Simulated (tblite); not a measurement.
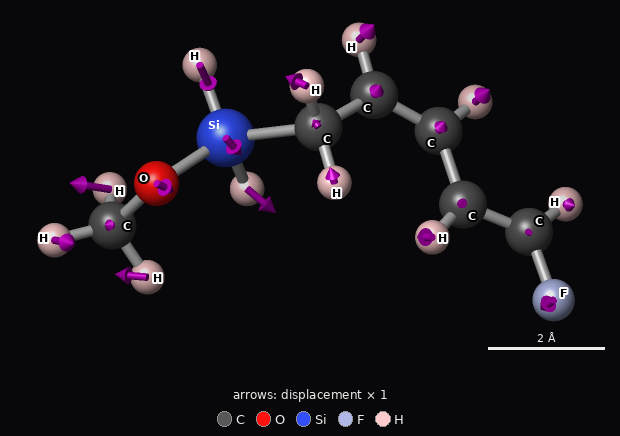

This is a relaxation of C₆H₁₁FOSi. The starting structure is drawn; purple arrows show the displacements, at their true length. The two geometries are superimposed by the best rigid fit.

A ball-and-stick model, seen face on.

Level of theory: GFN2-xTB geometry optimisation, gas phase in tblite. 

Q: Describe the change and its energy.

A: After 132 geometry steps the energy has fallen by 80.6 kJ/mol. The largest move after the best rigid fit is that of an H atom, 0.89 Å. Largest moves by element: H 0.89 Å, Si 0.55 Å, O 0.50 Å, F 0.44 Å, C 0.32 Å. Among the contacts that change: O–Si 1.710 → 1.620 Å, C–H 1.127 → 1.089 Å, C–C 1.459 → 1.441 Å, C–C 1.320 → 1.337 Å. Bond angles that change, for instance: C–O–Si 106.0° → 128.2°, O–Si–C 111.3° → 102.1°, C–Si–H 103.8° → 111.4°. Among other motions, groups turn about O–Si by about 30°, C–C by about 30°, C–O by about 20°. Cost: 1.9 s on 1 thread of Arm Neoverse N1, with other jobs on the host.
